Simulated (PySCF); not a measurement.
**MoO (charge +1, quartet): density, localisation and related maps**

```yaml
atoms:
  - { symbol: Mo, position_ang: [0.0000, 0.0000, -0.2269] }
  - { symbol: O, position_ang: [0.0000, 0.0000, 1.3891] }
```

⟨S²⟩ = 3.80, above the pure value of 3.75; core potentials replace the inner electrons of Mo.

These are results of PBE0/def2-TZVPPD, non-relativistic Hamiltonian with scalar-relativistic core potentials where named, at a bond length of 1.616 Å (PySCF), not measurements.

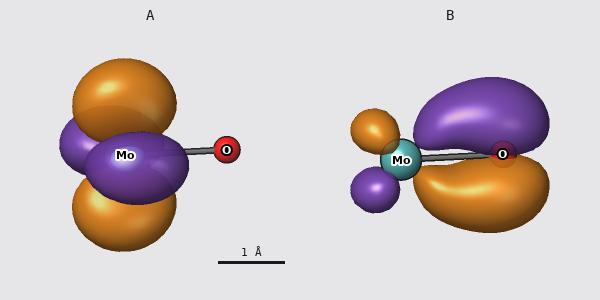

Figure 1. Two frontier β-spin orbitals, each drawn at the value that holds 80 % of its norm (orange and purple are the two phases), in no order; of a degenerate pair one member is drawn.

### Label each orbital by symmetry, say whether it is occupied, and order them by energy.

Orbital B: π, occupied in this spin, −18.60 eV; mainly on O (80 %).
Orbital A: δ, empty in this spin, −9.22 eV; almost wholly on Mo.

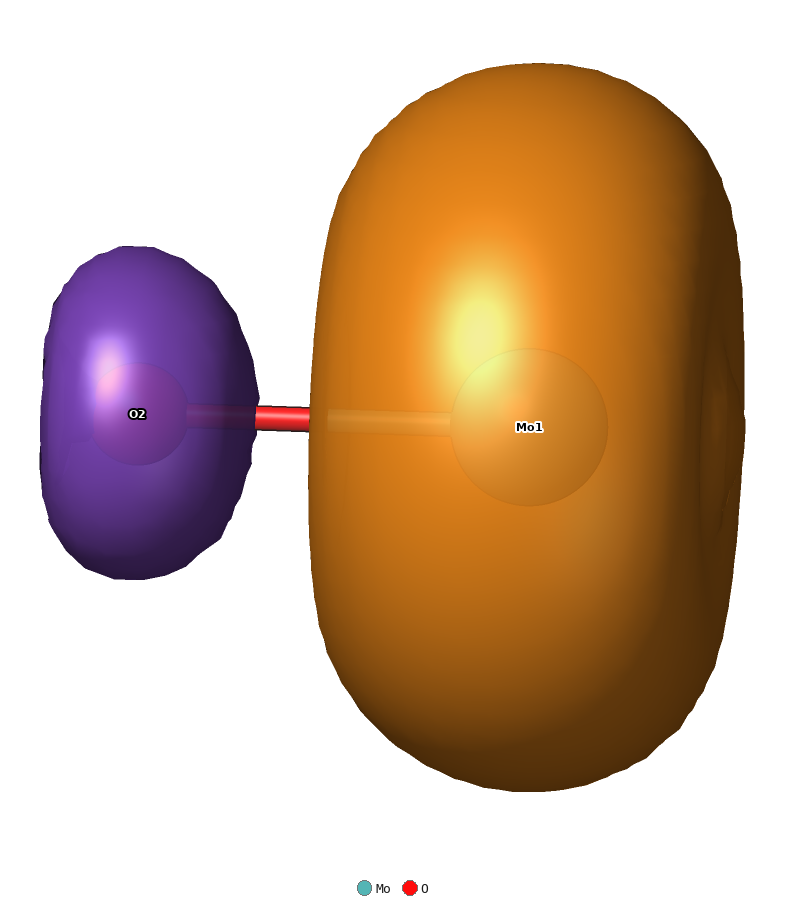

Figure 2. Isosurfaces of the spin density at +0.08 (orange) and −0.08 e/Å³ (purple), seen from one side.

### Describe the spin distribution.

The unpaired spin (3 electrons) lies mostly on Mo1 (about 3.2), in electrons by Hirshfeld's partition, with opposite, polarisation-induced spin on O2.

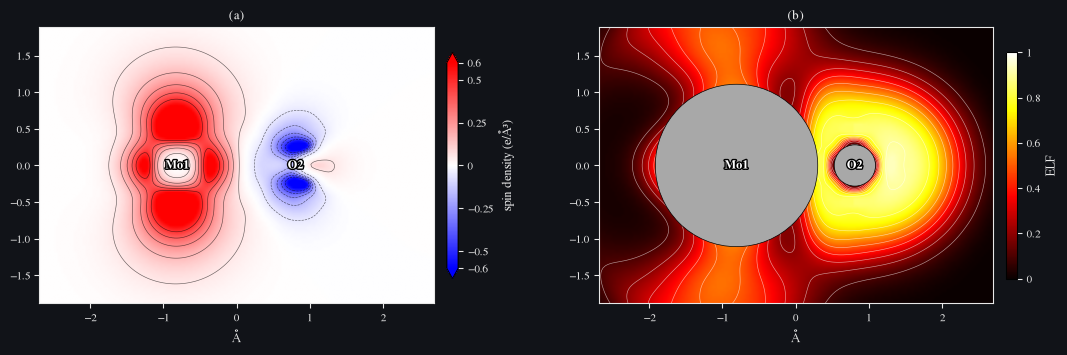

Figure 3. (a) spin density (α minus β); (b) ELF on a plane that holds the molecular axis. Grey discs cover the atomic cores in the ELF map.

### Interpret the plot.

The plane passes through Mo and O nuclei.
Mo–O (1.62 Å): the ELF peaks at about 0.85 in the valence shell of O, 0.5 Å from its nucleus, and is about 0.45 at the midpoint.
